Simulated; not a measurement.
# Layer-resolved density of states of Hf₂C(OH)₂ MXene monolayer

The density of states of Hf₂C(OH)₂ MXene monolayer, projected onto the atoms of each layer (PBE-D3(BJ), 18 × 18 k-points in the plane). Symbols along the top name the layers, the dashed line is the Fermi level. The brightest or darkest 1 % of values share one colour.

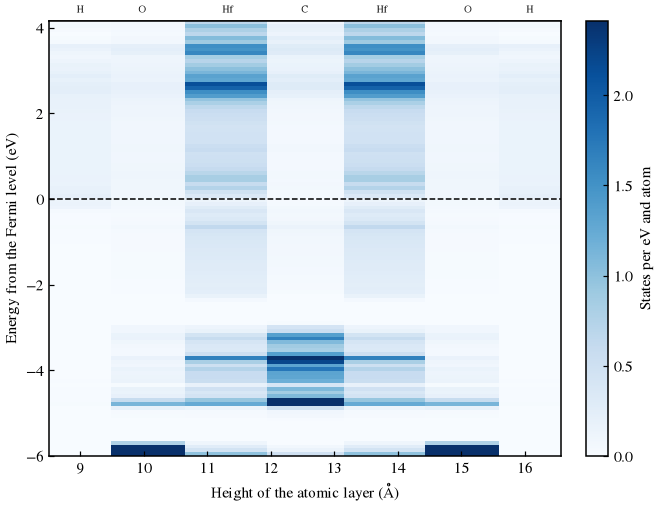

Within 1 eV of the Fermi level the Hf layers at 11.3 and 13.8 Å have the most states, 0.48 per eV and atom, and several layers, among them the C one at 12.5 Å, the fewest, 0.07. Only some of the empty bands were computed, so the map stops below the last of them and may lack states near its top. Spin–orbit coupling is left out. Whether such a sheet can be made isn't tested here.

Cost of the run (SCF, bands and DOS, PBE-D3(BJ), Hf2H2CO2, 7 atoms, k-mesh 18×18×1, cutoff 420 eV): 18 s of wall time on 2 threads of Intel Xeon 6975P-C (Granite Rapids), shared host.
